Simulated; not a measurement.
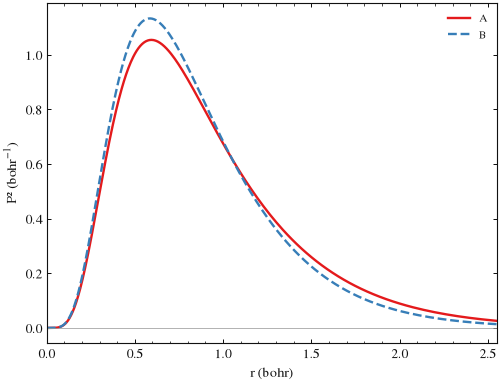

Two charge states of copper were computed: Cu²⁺ in [Ar] 3d9 (high spin); Cu³⁺ in [Ar] 3d8 (both spins equally filled). The calculation used the in-house radial solver at this level: non-relativistic Kohn-Sham, PBEsol, spin-polarised, spherical densities, point nucleus.

The plot shows P² of the 3d up orbital in both runs.

### Which curve belongs to which run?

A is Cu²⁺ in [Ar] 3d9 (high spin) (⟨r⟩ = 0.912 bohr, eigenvalue −30.3 eV); B is Cu³⁺ in [Ar] 3d8 (both spins equally filled) (⟨r⟩ = 0.852 bohr, eigenvalue −49.2 eV). Fewer electrons screen less, so the orbital shrinks.

Time and hardware: of two timed runs behind this, the shorter took 0.17 s of wall time and the longer 0.18 s, on one thread (processor not recorded).
